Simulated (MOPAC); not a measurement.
# PM6-D3 run of MgCl2 (SMILES [Cl][Mg][Cl])

Aim: the adiabatic ionisation energy of MgCl2 at PM6-D3, from 2 runs. 

The calculation is run with MOPAC 23.2.5.

2 further runs of the same task are left out: 2 set aside as unsound or not needed.

### Step 1. Starting point

The species is MgCl2 (3 atoms), meant as a singlet with charge 0. SMILES: `[Cl][Mg][Cl]`. All atoms were displaced at random from a relaxed shape. The run starts from this shape.

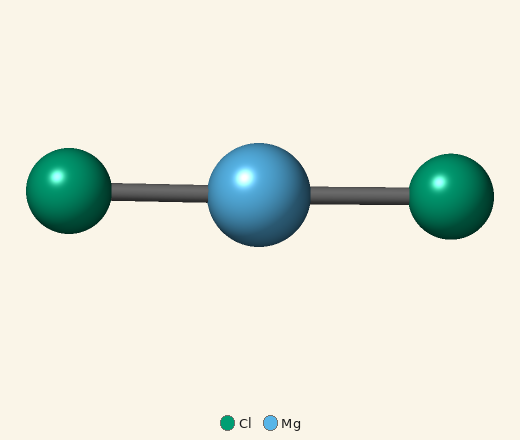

The structure, seen from a chosen angle (chlorine teal, magnesium blue).

### Step 2. A geometry optimisation at PM6-D3

File job.mop:

```
PM6-D3 GNORM=0.05 PRECISE CYCLES=300 DISP BONDS EF AUX(PRECISION=6) T=10M THREADS=1
Cl2Mg charge 0
[Cl][Mg][Cl]
Cl     0.484530 +1     2.031377 +1     0.464014 +1
Mg     0.003225 +1    -0.005826 +1    -0.007529 +1
Cl    -0.467377 +1    -2.074862 +1    -0.463804 +1
```

Run with:

```sh
$ mopac job.mop
```

job.out (excerpt; [...] marks lines left out):

```text
MOPAC v23.2.5
PM6-D3 CALCULATION RESULTS
[...]
 *  GNORM      - EXIT WHEN GRADIENT NORM DROPS BELOW 0.050
[...]
           Empirical Formula: Cl2 Mg  =     3 atoms
      MOLECULAR POINT GROUP   :   D2h
[...]
 CYCLE:     1 TIME:   0.008 TIME LEFT: 10.00M  GRAD.:    17.716 HEAT: -89.81556
[...]
 CYCLE:     8 TIME:   0.000 TIME LEFT: 10.00M  GRAD.:     0.033 HEAT: -90.12777
[...]
     SCF FIELD WAS ACHIEVED
[...]
                              SUM =        -90.12777 KCAL/MOL = FINAL HEAT OF FORMATION
          TOTAL ENERGY            =       -535.78626 EV
          ELECTRONIC ENERGY       =       -841.10107 EV
          CORE-CORE REPULSION     =        305.31481 EV
          COSMO AREA              =        107.49 SQUARE ANGSTROMS
          COSMO VOLUME            =         88.91 CUBIC ANGSTROMS
          GRADIENT NORM           =          0.03273          =       0.01890 PER ATOM
          IONIZATION POTENTIAL    =         11.312449 EV
          HOMO LUMO ENERGIES (EV) =        -11.312 -1.184
          NO. OF FILLED LEVELS    =          8
          MOLECULAR WEIGHT        =         95.2110         POINT GROUP:  D*h
[...]
                             CARTESIAN COORDINATES
   1   Cl        0.488642265     2.061502922     0.467254263
   2   Mg        0.007530285    -0.017340516    -0.001467438
   3   Cl       -0.475053966    -2.095454101    -0.472063132
           Empirical Formula: Cl2 Mg  =     3 atoms
      MOLECULAR POINT GROUP   :   D*h
[...]
              NET ATOMIC CHARGES AND DIPOLE CONTRIBUTIONS
  ATOM NO.   TYPE          CHARGE      No. of ELECS.   s-Pop       p-Pop       d-Pop
    1         Cl          -0.419557        7.4196     1.99596     5.42286     0.00073
    2         Mg           0.839126        1.1609     0.80505     0.35582
    3         Cl          -0.419569        7.4196     1.99596     5.42288     0.00073
 DIPOLE           X         Y         Z       TOTAL
 POINT-CHG.     0.003    -0.001     0.004     0.005
 HYBRID         0.000    -0.000     0.001     0.001
 SUM            0.003    -0.002     0.004     0.006
[...]
 * JOB ENDED NORMALLY *
[...]
```

Wall time 0.06 s (1 thread of Arm Neoverse N1, shared host).

Steps, from the record of the run:

```
step  energy from the first frame kept (eV)  largest force (eV/Å)
   0                                 0.0000                0.6204
   1                                -0.0097                0.4159
   2                                -0.0134                0.0529
   3                                -0.0135                0.0088
   4                                -0.0135                0.0083
   5                                -0.0135                0.0122
   6                                -0.0135                0.0100
   7                                -0.0135                0.0010
```

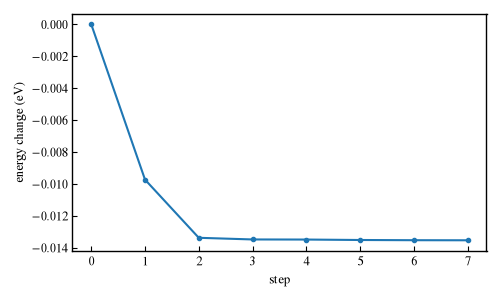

Energy along the run.

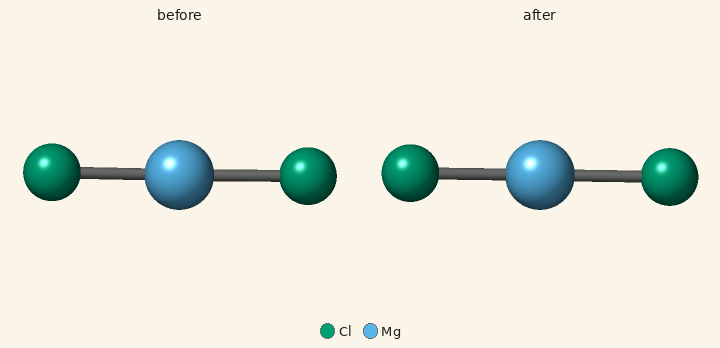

Before and after, at one scale.

After the run. Bond lengths: Cl1–Mg2 2.185 Å, Mg2–Cl3 2.185 Å. Angles: Cl1–Mg2–Cl3 179.9°.

### Step 3. The doublet cation: a structure relaxation at PM6-D3

File cl2mg.mop:

```
DOUBLET UHF CYCLES=300 CHARGE=1 GNORM=0.05 DISP PM6-D3 AUX(PRECISION=6) THREADS=1
Cl2Mg optimise

Cl     0.488642 1     2.061503 1     0.467254 1
Mg     0.007530 1    -0.017341 1    -0.001467 1
Cl    -0.475054 1    -2.095454 1    -0.472063 1
```

Run with:

```sh
$ mopac cl2mg.mop
```

cl2mg.out (excerpt; [...] marks lines left out):

```text
MOPAC v23.2.5
PM6-D3 CALCULATION RESULTS
[...]
 *  GNORM      - EXIT WHEN GRADIENT NORM DROPS BELOW 0.050
[...]
           Empirical Formula: Cl2 Mg  =     3 atoms
      MOLECULAR POINT GROUP   :   D*h
[...]
 CYCLE:     1 TIME:   0.031 TIME LEFT:  2.00D  GRAD.:    74.863 HEAT:  165.5027
[...]
 CYCLE:     7 TIME:   0.004 TIME LEFT:  2.00D  GRAD.:     0.030 HEAT:  161.6797
[...]
     SCF FIELD WAS ACHIEVED
[...]
                              SUM =        161.67970 KCAL/MOL = FINAL HEAT OF FORMATION
          TOTAL ENERGY            =       -524.86743 EV
          ELECTRONIC ENERGY       =       -822.56276 EV
          CORE-CORE REPULSION     =        297.69534 EV
          COSMO AREA              =        108.91 SQUARE ANGSTROMS
          COSMO VOLUME            =         90.20 CUBIC ANGSTROMS
          GRADIENT NORM           =          0.03043          =       0.01757 PER ATOM
          IONIZATION POTENTIAL    =         15.200186 EV
          ALPHA SOMO LUMO (EV)    =        -15.200 -6.879
          BETA  SOMO LUMO (EV)    =        -15.205-10.409
          NO. OF ALPHA ELECTRONS  =          8
          NO. OF BETA  ELECTRONS  =          7
          MOLECULAR WEIGHT        =         95.2110         POINT GROUP:  C*v
[...]
                             CARTESIAN COORDINATES
   1   Cl        0.497321138     2.096032871     0.475894390
   2   Mg        0.022969071     0.056154673     0.013152592
   3   Cl       -0.496516423    -2.190837024    -0.492808161
           Empirical Formula: Cl2 Mg  =     3 atoms
      MOLECULAR POINT GROUP   :   C*v
[...]
              NET ATOMIC CHARGES AND DIPOLE CONTRIBUTIONS
  ATOM NO.   TYPE          CHARGE      No. of ELECS.   s-Pop       p-Pop       d-Pop
    1         Cl          -0.263830        7.2638     1.99617     5.26658     0.00108
    2         Mg           0.933354        1.0666     0.78640     0.28025
    3         Cl           0.330476        6.6695     1.99716     4.67145     0.00091
 DIPOLE           X         Y         Z       TOTAL
 POINT-CHG.    -1.345    -5.781    -1.312     6.079
 HYBRID        -0.171    -0.733    -0.167     0.771
 SUM           -1.516    -6.514    -1.479     6.850
[...]
                    (S**2)  =    0.752220
[...]
 * JOB ENDED NORMALLY *
[...]
```

It took 0.08 s on 1 thread of Arm Neoverse N1, shared host.

Step by step:

```csv
step,energy from the first frame kept (eV),largest force (eV/Å)
0,0.0000,2.5356
1,-0.0706,2.1166
2,-0.1647,0.1496
3,-0.1656,0.0386
4,-0.1658,0.0081
5,-0.1658,0.0019
6,-0.1658,0.0011
```

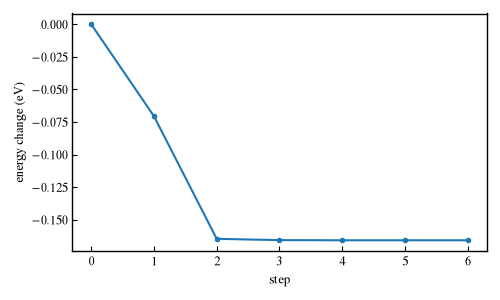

Energy along the run.

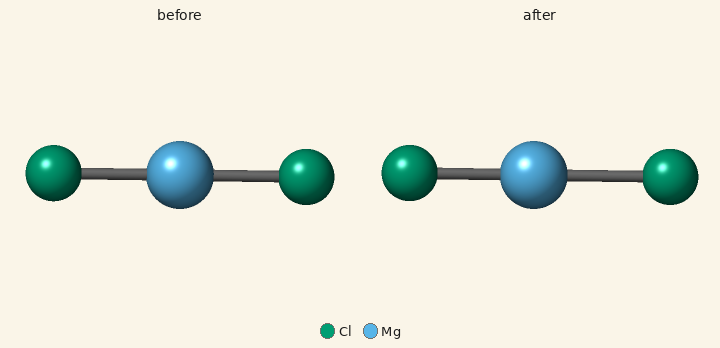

Before and after, at one scale.

After the run. Bond lengths: Cl1–Mg2 2.145 Å, Mg2–Cl3 2.361 Å. Angles: Cl1–Mg2–Cl3 179.9°.

### Step 4. What came out

Level: PM6-D3.

```
                                                               quantity           value
                                 run 1, PM6-D3: total energy at the end    -19.68978 Eh
                                           run 1, PM6-D3: dipole moment          0.01 D
                                             run 1, PM6-D3: HOMO energy       -11.31 eV
                                             run 1, PM6-D3: LUMO energy        -1.18 eV
                                           run 1, PM6-D3: HOMO–LUMO gap        10.13 eV
                                       run 1, PM6-D3: dispersion energy    -0.57 kJ/mol
                                       run 1, PM6-D3: heat of formation  -90.1 kcal/mol
                                doublet cation: total energy at the end    -19.28852 Eh
                             doublet cation: HOMO energy (over α and β)       -15.20 eV
                                      doublet cation: dispersion energy    -0.52 kJ/mol
                                      doublet cation: heat of formation  161.7 kcal/mol
                                                   doublet cation: ⟨S²⟩           0.752
adiabatic ionisation energy (to the doublet cation, no zero-point term)       10.919 eV
```

In words: The adiabatic ionisation energy (to the doublet cation, no zero-point term) is 10.92 eV (1054 kJ/mol). The optimisation (run 1, PM6-D3) took 7 steps and changed the energy by -0.014 eV. The optimisation (doublet cation) took 6 steps and changed the energy by -0.166 eV.
